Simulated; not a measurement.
## Single-point calculation, with input and output: WS

- system: WS (Pm-3m, 2 atoms in the cell)
- method: DFT r2SCAN+U, scalar-relativistic, plane waves, PAW, Ueff = 6.2 eV on W d

The structure was built on a prototype by a generator; it need not be a known phase. The run did not end well. It belongs to a series of runs on one base structure; here: volume fm: 0.8 V/V0.

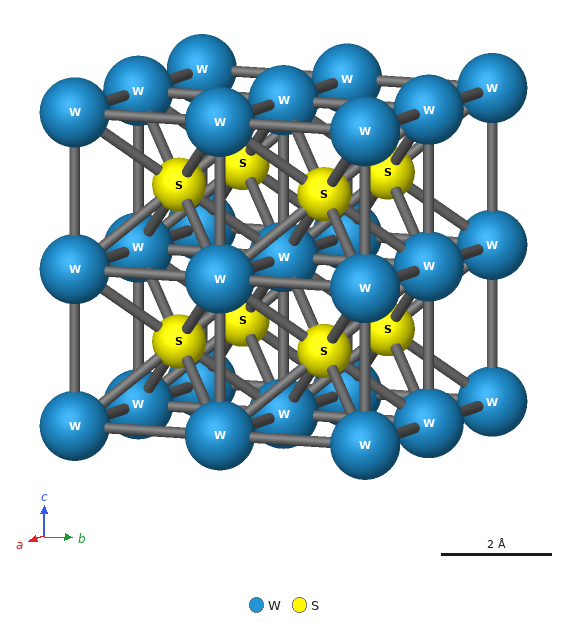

Fig. 1: The structure (ball-and-stick view of the cell of the calculation, repeated 2 × 2 × 2, seen slightly off an axis). An atom can appear more than once, as a periodic image. Near neighbours in the periodic cell (some may lie outside the picture): W has 8 S at 2.51 Å and 6 W at 2.90 Å; S has 8 W at 2.51 Å.

Input file:
```yaml
crystal:
  lattice:
    - [2.8997121555, 0.0, 0.0]
    - [0.0, 2.8997121555, 0.0]
    - [0.0, 0.0, 2.8997121555]
  atoms:
    - { symbol: W, position: [0.0, 0.0, 0.0], spin: 1.0 }
    - { symbol: S, position: [0.5, 0.5, 0.5] }
basis:
  ecutwfc: 500
kpoints:
  mp_grid: { grid: [14, 14, 14] }
hamiltonian:
  xc: r2scan
  hubbard: { sites: [{ species: W, l: d, u_eff: 6.2 }] }
scf:
  occupations: { method: gaussian, width: 0.1 }
output:
  forces: true
  stress: true
  eigenvalues: true
  populations: true
  write_density: true
  write_potential: true
  elf: true
  volumetric_format: npy
magnetization:
  spin_polarized: true
```

Run as:
```bash
dft run input.yaml --threads 1 --pin off --max-ram 2560MiB --backend cpu --events-out ev --progress --plain --runs-dir out
```

What the program printed:
```
W: projections on atomic orbitals take those of the free atom [Kr 4d10 4f14] 5s2 5p6 5d4 6s2, of charge +0.00 (hamiltonian.pseudopotentials.projection_atoms); the dataset's partial waves leave at most 6.5e-5 of an orbital's norm unspanned inside its sphere
S: projections on atomic orbitals take those of the free atom [Ne] 3s2 3p4, of charge +0.00 (hamiltonian.pseudopotentials.projection_atoms); the dataset's partial waves leave at most 1.6e-7 of an orbital's norm unspanned inside its sphere
Engine: dft, x86_64-unknown-linux-gnu
Pseudopotentials: kind: paw
Pseudopotential: W, paw, valence charge 14, recommended cutoff 500 eV (meta_gga), W.paw
Pseudopotential: S, paw, valence charge 6, recommended cutoff 500 eV (meta_gga), S.paw
Functional definition: r2SCAN
  parameter k0 = 0.174
  parameter k1 = 0.065
  parameter a1 = 4.9479
  exchange = r2scan_x(k0 = k0, k1 = k1, a1 = a1)
  correlation = r2scan_c
Crystal: 2 atoms, lattice volume = 24.382 Å³
Basis set: ecut = 500 eV, 619 PW (Γ), exchange–correlation on 96×96×96 points (64 copies of the dense FFT grid, shifted against one another)
Bands: 15, of which v1, the nominal top of the filled ones, is band 10 counted from 1 (9 counted from 0)
Symmetry: 48 space group operations
Space group: Pm-3m (ITA 221), of the structure as read, at distance tolerance 2.9e-5 Å
Magnetic group: BNS 221.92 (UNI 1594), of the structure as read, at distance tolerance 2.9e-5 Å
k-points: 120 of 2744
Non-local potential: W, projectors of the file, l = 0: 3, l = 1: 2, l = 2: 2, l = 3: 1
Non-local potential: S, projectors of the file, l = 0: 2, l = 1: 2, l = 2: 2
PAW form: soft (Blöchl's): semilocal exchange-correlation on the pseudo side does not see the compensation charge
PAW frozen core: W, regenerated for the run's functional (the file was generated under x = pbe(κ = 0.804, μ = 0.2195149727645171), c = pbe(β = 0.06672455060314922))
PAW frozen core: S, regenerated for the run's functional (the file was generated under x = pbe(κ = 0.804, μ = 0.2195149727645171), c = pbe(β = 0.06672455060314922))
PAW one-centre angular grid: W, 590 points (default); XC on 160 Gauss nodes
PAW one-centre angular grid: S, 302 points (default); XC on 160 Gauss nodes
Initial density: superposition of atomic densities (chi_scale 0.1, normalization cell)
Starting moments: Σ|m| = 1 μB on 1 of 2 sites
Initial wavefunctions: pseudopotential atomic-orbital guess
Functional: x = r2scan, c = r2scan; τ floored in thin density (d = 2e-4 eV/Å³)
iter 1 solved again at ethr=1.05e-3 eV; its pass at ethr=3.10e-3 eV (dr2=2.09e-1 eV) is discarded
SCF iter   1: F=—  HF=-11293.866121 eV  |F-HF|=—  |Δ(HF+E_count)|=         —  Δρ=3.07e-2 (↑3.07e-2 ↓2.66e-2)  dr2=2.11e-1  dr2_τ=2.54e-2  dr2_m=1.09e-1  M=0.761 μB ∫|m|=0.840 μB  β_m=0.30  ethr=1.05e-3  ⟨swp⟩=1.0  Hψ=26093  notcnv=0
preconditioner: auto → none  [metal: Δε(μ)=0.006 eV  Ē_g=12.044 eV  σ=0.100 eV  W_gap=0.03  n_scr=6 (ndim 8)  ℏωp=26.1 eV  f_vac=0.000  D(μ)=1.23/eV (n_scr^D=6)  sad-step TF]
SCF iter   2: F=—  HF=-11294.353661 eV  |F-HF|=—  |Δ(HF+E_count)|=   4.88e-1  Δρ=2.17e-2 (↑2.16e-2 ↓2.17e-2)  dr2=9.49e-2  dr2_τ=4.19e-3  dr2_m=6.00e-2  M=0.725 μB ∫|m|=0.818 μB  β_m=0.30  ethr=1.05e-3  ⟨swp⟩=2.9  Hψ=6409  notcnv=0  κ⁻¹=1.0e0(r=1)
SCF iter   3: F=—  HF=-11294.601635 eV  |F-HF|=—  |Δ(HF+E_count)|=   2.48e-1  Δρ=1.56e-2 (↑1.28e-2 ↓1.56e-2)  dr2=1.63e-2  dr2_τ=2.20e-3  dr2_m=3.56e-2  M=0.686 μB ∫|m|=0.804 μB  β_m=0.30  ethr=4.75e-4  ⟨swp⟩=2.6  Hψ=7364  notcnv=0  defer=118  κ⁻¹=4.5e-2(r=2)
SCF iter   4: F=—  HF=-11294.751559 eV  |F-HF|=—  |Δ(HF+E_count)|=   1.50e-1  Δρ=1.15e-2 (↑8.77e-3 ↓1.15e-2)  dr2=1.73e-3  dr2_τ=8.96e-4  dr2_m=2.24e-2  M=0.654 μB ∫|m|=0.791 μB  β_m=0.30  ethr=8.17e-5  ⟨swp⟩=2.1  Hψ=6491  notcnv=0  defer=126  κ⁻¹=1.6e-3(r=3)
SCF iter   5: F=—  HF=-11294.839337 eV  |F-HF|=—  |Δ(HF+E_count)|=   8.78e-2  Δρ=1.00e-2 (↑5.83e-3 ↓1.00e-2)  dr2=5.29e-3  dr2_τ=4.38e-4  dr2_m=1.30e-2  M=0.653 μB ∫|m|=0.800 μB  β_m=0.30  ethr=8.66e-6  ⟨swp⟩=2.1  Hψ=6486  notcnv=0  defer=125  κ⁻¹=7.6e-4(r=4)
SCF iter   6: F=—  HF=-11294.894716 eV  |F-HF|=—  |Δ(HF+E_count)|=   5.54e-2  Δρ=9.13e-3 (↑3.92e-3 ↓9.13e-3)  dr2=1.21e-2  dr2_τ=2.74e-4  dr2_m=7.42e-3  M=0.662 μB ∫|m|=0.816 μB  β_m=1.00  ethr=8.66e-6  ⟨swp⟩=2.5  Hψ=5951  notcnv=0  defer=125  κ⁻¹=3.1e-5(r=5)
SCF iter   7: F=—  HF=-11294.937947 eV  |F-HF|=—  |Δ(HF+E_count)|=   4.32e-2  Δρ=5.27e-3 (↑4.06e-3 ↓5.27e-3)  dr2=1.67e-2  dr2_τ=7.98e-5  dr2_m=9.55e-4  M=0.692 μB ∫|m|=0.867 μB  β_m=1.00  ethr=8.66e-6  ⟨swp⟩=2.1  Hψ=6599  notcnv=0  defer=129  κ⁻¹=1.1e-6(r=6)
SCF iter   8: F=—  HF=-11294.963393 eV  |F-HF|=—  |Δ(HF+E_count)|=   2.54e-2  Δρ=5.20e-3 (↑4.93e-3 ↓5.20e-3)  dr2=2.02e-2  dr2_τ=1.18e-4  dr2_m=9.23e-4  M=0.737 μB ∫|m|=0.925 μB  β_m=1.00  ethr=8.66e-6  ⟨swp⟩=2.0  Hψ=6160  notcnv=0  defer=128  κ⁻¹=1.1e-6(r=7)
SCF iter   9: F=—  HF=-11294.983637 eV  |F-HF|=—  |Δ(HF+E_count)|=   2.02e-2  Δρ=5.54e-3 (↑5.54e-3 ↓5.34e-3)  dr2=2.38e-2  dr2_τ=1.45e-4  dr2_m=1.02e-3  M=0.787 μB ∫|m|=0.989 μB  β_m=1.00  ethr=8.66e-6  ⟨swp⟩=2.3  Hψ=5971  notcnv=0  defer=130  κ⁻¹=4.4e-7(r=8)
SCF iter  10: F=—  HF=-11295.001347 eV  |F-HF|=—  |Δ(HF+E_count)|=   1.77e-2  Δρ=5.59e-3 (↑5.59e-3 ↓5.02e-3)  dr2=2.45e-2  dr2_τ=1.41e-4  dr2_m=1.02e-3  M=0.835 μB ∫|m|=1.053 μB  β_m=1.00  ethr=8.66e-6  ⟨swp⟩=2.4  Hψ=6416  notcnv=0  defer=136  κ⁻¹=2.2e-7(r=8)
SCF iter  11: F=—  HF=-11295.015377 eV  |F-HF|=—  |Δ(HF+E_count)|=   1.40e-2  Δρ=4.73e-3 (↑4.73e-3 ↓4.27e-3)  dr2=1.74e-2  dr2_τ=9.23e-5  dr2_m=6.59e-4  M=0.870 μB ∫|m|=1.105 μB  β_m=1.00  ethr=8.66e-6  ⟨swp⟩=2.4  Hψ=5824  notcnv=0  defer=138  κ⁻¹=1.0e-6(r=8)
SCF iter  12: F=—  HF=-11295.028075 eV  |F-HF|=—  |Δ(HF+E_count)|=   1.27e-2  Δρ=4.63e-3 (↑4.63e-3 ↓4.11e-3)  dr2=1.77e-2  dr2_τ=7.48e-5  dr2_m=4.21e-4  M=0.894 μB ∫|m|=1.147 μB  β_m=1.00  ethr=8.66e-6  ⟨swp⟩=2.7  Hψ=5642  notcnv=0  defer=137  κ⁻¹=1.7e-7(r=8)
SCF iter  13: F=—  HF=-11295.038023 eV  |F-HF|=—  |Δ(HF+E_count)|=   9.95e-3  Δρ=4.79e-3 (↑4.79e-3 ↓4.15e-3)  dr2=1.94e-2  dr2_τ=7.71e-5  dr2_m=3.59e-4  M=0.916 μB ∫|m|=1.186 μB  β_m=1.00  ethr=8.66e-6  ⟨swp⟩=2.3  Hψ=5243  notcnv=0  defer=136  κ⁻¹=2.3e-7(r=8)
SCF iter  14: F=—  HF=-11295.045289 eV  |F-HF|=—  |Δ(HF+E_count)|=   7.27e-3  Δρ=4.57e-3 (↑4.57e-3 ↓3.82e-3)  dr2=1.79e-2  dr2_τ=6.84e-5  dr2_m=3.09e-4  M=0.938 μB ∫|m|=1.221 μB  β_m=1.00  ethr=8.66e-6  ⟨swp⟩=2.0  Hψ=4690  notcnv=0  defer=138  κ⁻¹=1.5e-6(r=8)
SCF iter  15: F=—  HF=-11295.049735 eV  |F-HF|=—  |Δ(HF+E_count)|=   4.45e-3  Δρ=3.77e-3 (↑3.77e-3 ↓3.15e-3)  dr2=1.16e-2  dr2_τ=5.58e-5  dr2_m=2.24e-4  M=0.957 μB ∫|m|=1.251 μB  β_m=1.20  ethr=8.66e-6  ⟨swp⟩=2.0  Hψ=5084  notcnv=0  defer=141
Mixer restart at iter 15: flushing history
spin-set hold released at iteration 15 (site moments' squared step at or under half its running peak, from the soft ceiling on): the magnetisation degrees of freedom join the quasi-Newton model from the next iteration; the mixer history was flushed
SCF iter  16: F=—  HF=-11295.051754 eV  |F-HF|=—  |Δ(HF+E_count)|=   2.02e-3  Δρ=1.97e-3 (↑1.77e-3 ↓1.97e-3)  dr2=1.88e-3  dr2_τ=8.89e-5  dr2_m=5.77e-5  M=0.975 μB ∫|m|=1.276 μB  β_m=1.20  ethr=8.66e-6  ⟨swp⟩=2.1  Hψ=6040  notcnv=0  defer=144  κ⁻¹=1.0e0(r=1)
SCF iter  17: F=—  HF=-11295.056455 eV  |F-HF|=—  |Δ(HF+E_count)|=   4.70e-3  Δρ=1.18e-3 (↑1.04e-3 ↓1.18e-3)  dr2=5.30e-4  dr2_τ=1.26e-5  dr2_m=5.49e-5  M=0.993 μB ∫|m|=1.304 μB  β_m=1.20  ethr=8.66e-6  ⟨swp⟩=2.3  Hψ=5622  notcnv=0  defer=144  κ⁻¹=6.6e-2(r=2)
SCF iter  18: F=—  HF=-11295.063125 eV  |F-HF|=—  |Δ(HF+E_count)|=   6.67e-3  Δρ=6.30e-4 (↑6.30e-4 ↓3.98e-4)  dr2=5.59e-5  dr2_τ=7.45e-6  dr2_m=2.01e-5  M=1.030 μB ∫|m|=1.366 μB  β_m=1.20  ethr=2.65e-6  ⟨swp⟩=2.4  Hψ=6052  notcnv=0  defer=146  κ⁻¹=1.4e-2(r=3)
SCF iter  19: F=—  HF=-11295.064985 eV  |F-HF|=—  |Δ(HF+E_count)|=   1.86e-3  Δρ=7.16e-4 (↑7.16e-4 ↓5.95e-4)  dr2=1.24e-4  dr2_τ=3.64e-6  dr2_m=1.11e-5  M=1.051 μB ∫|m|=1.398 μB  β_m=1.20  ethr=2.79e-7  ⟨swp⟩=2.6  Hψ=6754  notcnv=0  defer=160  κ⁻¹=4.5e-3(r=4)
SCF iter  20: F=—  HF=-11295.066549 eV  |F-HF|=—  |Δ(HF+E_count)|=   1.56e-3  Δρ=3.57e-4 (↑3.57e-4 ↓3.47e-4)  dr2=4.20e-5  dr2_τ=8.21e-7  dr2_m=6.11e-7  M=1.086 μB ∫|m|=1.447 μB  β_m=1.20  ethr=2.79e-7  ⟨swp⟩=3.0  Hψ=6837  notcnv=0  defer=159  κ⁻¹=5.1e-4(r=5)
SCF iter  21: F=—  HF=-11295.066797 eV  |F-HF|=—  |Δ(HF+E_count)|=   2.48e-4  Δρ=1.76e-4 (↑1.76e-4 ↓1.34e-4)  dr2=1.03e-5  dr2_τ=2.12e-7  dr2_m=9.62e-7  M=1.098 μB ∫|m|=1.462 μB  β_m=1.20  ethr=2.10e-7  ⟨swp⟩=2.2  Hψ=5807  notcnv=0  defer=160  κ⁻¹=3.7e-4(r=6)
SCF iter  22: F=—  HF=-11295.066855 eV  |F-HF|=—  |Δ(HF+E_count)|=   5.74e-5  Δρ=6.19e-5 (↑6.19e-5 ↓5.36e-5)  dr2=1.22e-6  dr2_τ=3.84e-8  dr2_m=3.09e-8  M=1.105 μB ∫|m|=1.470 μB  β_m=1.20  ethr=5.14e-8  ⟨swp⟩=2.6  Hψ=6188  notcnv=0  defer=159  κ⁻¹=1.0e-4(r=7)
SCF iter  23: F=—  HF=-11295.066858 eV  |F-HF|=—  |Δ(HF+E_count)|=   3.44e-6  Δρ=3.29e-5 (↑3.05e-5 ↓3.29e-5)  dr2=3.88e-7  dr2_τ=1.16e-8  dr2_m=6.78e-9  M=1.106 μB ∫|m|=1.472 μB  β_m=1.20  ethr=6.11e-9  ⟨swp⟩=2.3  Hψ=5777  notcnv=0  defer=159  κ⁻¹=4.3e-5(r=8)
iter 24 did not close the SCF: its close was put off for a magnetic moment that had not settled (scf_convergence_deferred on its scf_iter line)
SCF iter  24: F=-11295.066859 eV  HF=-11295.066859 eV  |F-HF|=2.71e-8  |Δ(HF+E_count)|=   4.06e-7  Δρ=6.09e-6 (↑5.12e-6 ↓6.09e-6)  dr2=9.50e-9  dr2_τ=4.29e-10  dr2_m=1.57e-9  M=1.106 μB ∫|m|=1.472 μB  β_m=1.20  ethr=5.00e-10  ⟨swp⟩=9.9  Hψ=23344  notcnv=0  κ⁻¹=2.3e-5(r=8)
SCF iter  25: F=-11295.066859 eV  HF=-11295.066859 eV  |F-HF|=9.06e-9  |Δ(HF+E_count)|=   2.29e-8  Δρ=3.47e-6 (↑3.41e-6 ↓3.47e-6)  dr2=4.78e-9  dr2_τ=6.98e-11  dr2_m=5.98e-11  M=1.106 μB ∫|m|=1.472 μB  ethr=4.75e-11  ⟨swp⟩=5.2  Hψ=17887  notcnv=0
SCF 1 converged in 25 iterations: F = -11295.066859 eV  dr2 = 4.78e-9
  greatest PAW one-centre occupation: 0.999 electrons in one spin orbital (limit 2), on the W atom at site 0 (counted from 0), in its partial waves of l = 0
Symmetry: 16 space group operations
k-points: 288 of 2744
Initial density: read from a saved state, or passed on in memory by an earlier SCF of this step, an earlier step, the calling program or the single point that the run made first
Starting moments: Σ|m| = 1 μB on 1 of 2 sites; this step starts from the density that it was given
Initial wavefunctions: those read from a saved state, or passed on in memory by an earlier step or the calling program
iter 1 solved again at ethr=2.39e-11 eV; its pass at ethr=5.00e-6 eV (dr2=4.78e-9 eV) is discarded
SCF iter   1: F=-11295.066859 eV  HF=-11295.066859 eV  |F-HF|=9.05e-9  |Δ(HF+E_count)|=         —  Δρ=3.47e-6 (↑3.41e-6 ↓3.47e-6)  dr2=4.78e-9  dr2_τ=6.98e-11  dr2_m=5.98e-11  M=1.106 μB ∫|m|=1.472 μB  ethr=2.39e-11  ⟨swp⟩=1.0  Hψ=56067  notcnv=0
preconditioner: auto → none  [metal: Δε(μ)=0.044 eV  Ē_g=12.333 eV  σ=0.100 eV  W_gap=0.24  n_scr=6 (ndim 8)  ℏωp=26.1 eV  f_vac=0.000  D(μ)=0.65/eV (n_scr^D=6)]
SCF iter   2: F=-11295.066858 eV  HF=-11295.066858 eV  |F-HF|=2.18e-8  |Δ(HF+E_count)|=   1.05e-6  Δρ=3.15e-5 (↑3.15e-5 ↓1.15e-5)  dr2=5.74e-7  dr2_τ=9.13e-9  dr2_m=4.70e-8  M=1.106 μB ∫|m|=1.472 μB  ethr=5.00e-6  ⟨swp⟩=1.0  Hψ=42317  notcnv=0
this state was not tested for a lower state beside it, because the mixer in use, unlike msr1, does not test its closes by its own steps (another_mixer; see scf.mixing.algorithm and scf.lower_state_search)
SCF converged after 25 iterations
Magnetization: 1.1064 μB (10.5532 up, 9.4468 down)
Absolute magnetization: 1.4753 μB (∫|ρ↑−ρ↓|, with the PAW one-centre terms)
Spin contamination: 0.1268 ħ² per cell (⟨S²⟩ above its minimum at these occupations)
Per-site moments (μB) at R_I (Å): [(0.8968028320531757, 1.035880061009282), (-0.1491799862676951, 1.035880061009282)]
Free energy (F): -11295.066859 eV
Harris-Foulkes:  -11295.066859 eV  (|F-HF|=9.06e-9)
Internal energy: -11295.063613 eV  (E = F + TS)
E sigma→0 (E₀):  -11295.065236 eV
Entropy (-TS):   -0.003246 eV (-1.623 meV/atom)
Fermi energy:    22.900199 eV
--- Per-component energies (eV) ---
  E_band       = -23.660210
  E_kinetic    = 577.628729
  E_local      = -635.966646  (includes V_loc(G=0)·N_el)
  E_nonlocal   = 31.810045
  E_hartree    = 246.018571
  E_xc         = -346.852418
  E_vxc        = -363.544136  (∫ρ·V_xc dr)
  E_hubbard    = 6.518956  (on-site DFT+U / exact-exchange correction)
  E_vhub       = -3.264668  (the Hubbard potential's part of the band-sum identity)
  E_paw        = -9204.602522  (= ΣΔE_a)
  E_vpaw       = -140.757008  (= ΣTr[D̂ρ^β])
  E_aug_tail   = -0.000047  (compensation charges beyond the density's cutoff)
  E_vtau       = 18.396314  (kinetic-family band-sum trace: ∫τ·v_τ [+ j·A + Jᵃ·Aᵃ] dr)
  E_ewald      = -1968.920565
  E_core_change = -0.697716  (= ΣΔE_core)
  E_smearing   = -0.003246  (= −TS)
  E_closure    = 0.000000  (closes the sum)
  Σ components = -11295.066859   (vs F -11295.066859, Δ=0.00e0)
--- Forces (eV/Å), atoms counted from 1 ---
  atom   1  W     -0.00000000     0.00000000     0.00000000
  atom   2  S      0.00000000     0.00000000     0.00000000
  max |Σ_I F_I| component: 3.68e-30 eV/Å
--- Stress (GPa, compression-positive) ---
       49.078722       0.000000       0.000000
       -0.000000      49.078722       0.000000
       -0.000000       0.000000      49.078722
  P = ⅓ Tr σ = 49.0787 GPa (490.787 kbar)
--- Band table (eV; the first three rows and the last of 240) ---
  k-point 0 ↑: bands = ["-53.5883", "-17.2475", "-17.2475", "-17.2475", "3.2332", "16.2062", "16.2062", "19.6345", "19.6345", "19.6345", "22.4049", "22.4049", "22.4049", "26.9401", "33.0751"]
  k-point 1 ↑: bands = ["-53.5866", "-17.2831", "-17.2443", "-17.2443", "3.3382", "16.0493", "16.2667", "19.3208", "19.3208", "19.5728", "22.4415", "22.7530", "22.7530", "27.3229", "32.5839"]
  k-point 2 ↑: bands = ["-53.5821", "-17.3814", "-17.2352", "-17.2352", "3.6450", "15.4461", "16.4426", "18.6622", "18.6622", "19.7348", "22.5462", "23.5262", "23.5262", "28.1909", "31.4358"]
  k-point 119 ↓: bands = ["-52.8482", "-16.8104", "-16.8104", "-16.8104", "8.8244", "13.4064", "13.4064", "13.4064", "25.6496", "25.6496", "25.6496", "26.5783", "26.5783", "31.3209", "31.3209"]
Occupation matrices written to [file]
--- Löwdin populations: 2 sites ---
  site symbol       q [e]    m [muB]
     0      W     13.8298     1.3086
     1      S      5.9193    -0.2820
  spilling = 0.012543 (of n_electrons = 20.000000)
Error: SIGTERM received: cancelled ahead of the end of the searches for a lower state and the checks behind the self-consistent cycle: the result that stood is reported, with what was made of it, and may lie above the state on which the run would have ended. A resume of [file] goes on from the state saved last, or from a result that was left at `state.next`, and makes the searches and checks that nothing else bars: give the resume the same folder of runs
Name the folder of runs with --runs-dir
```

File populations.tsv:
```
# site	symbol	l	j	q_up	q_dn
# orbitals = lowdin
# n_electrons = 20.000000
# spilling = 0.012543
# projection_atom_W: [Kr 4d10 4f14] 5s2 5p6 5d4 6s2
# projection_atom_S: [Ne] 3s2 3p4
0	W	0_5S	-	0.986360	0.985949
0	W	0_6S	-	0.316464	0.275167
0	W	1_5P	-	2.996274	2.996146
0	W	2_5D	-	3.270079	2.003361
1	S	0_3S	-	0.814656	0.802927
1	S	1_3P	-	2.004037	2.297727
```

Outcome:

```tsv
quantity	value
outcome	stopped at the time limit
space group (tolerance 0.01 Å)	Pm-3m (221)
electrons treated	20
free energy	−11295.0669 eV
Fermi energy	22.900 eV
net moment of the cell	1.11 μB
integrated absolute moment	1.48 μB
pressure	49.08 GPa
largest force (length of the vector)	under 0.001 eV/Å
hardware	1 thread of Intel Xeon @ 2.50GHz (Skylake/Cascade Lake), 32 GiB of memory available, shared host
wall time	75 s
peak memory	0.9 GiB
```

Diagnosis:

The run was cut off by its time limit, so the output is incomplete. The electronic state found may not be the lowest one. The program warns: the search outside the symmetry group is no proof of a minimum; the state was not tested for a lower one.
